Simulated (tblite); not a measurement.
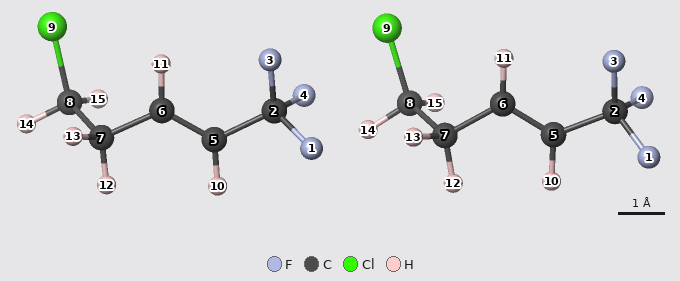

Two geometries of C5H6ClF3, drawn at one scale. One is the start of a relaxation, the other its converged end. The picture is a ball-and-stick view, seen at a tilt.

Computed with tblite, GFN2-xTB geometry optimisation, gas phase. 

Which geometry has the lower energy?

Answer. The left one is the relaxed one. The energy falls by 37.7 kJ/mol in 53 geometry steps. The atom that moves furthest after the best rigid fit is F1 (0.21 Å). By element the largest moves are F 0.21 Å, H 0.18 Å, C 0.15 Å, Cl 0.14 Å. Some distances before and after: C2–F4 1.398 → 1.349 Å, C7–H13 1.136 → 1.093 Å, C2–F3 1.375 → 1.339 Å, F1–C2 1.379 → 1.344 Å. Bond angles that change, for instance: C7–C6–H11 123.3° → 115.7°, C5–C6–C7 116.7° → 124.1°, F4–C2–C5 105.8° → 111.8°. Cost: 1.1 s on 1 thread of Intel(R) Xeon(R) Processor @ 2.70GHz (shared host).
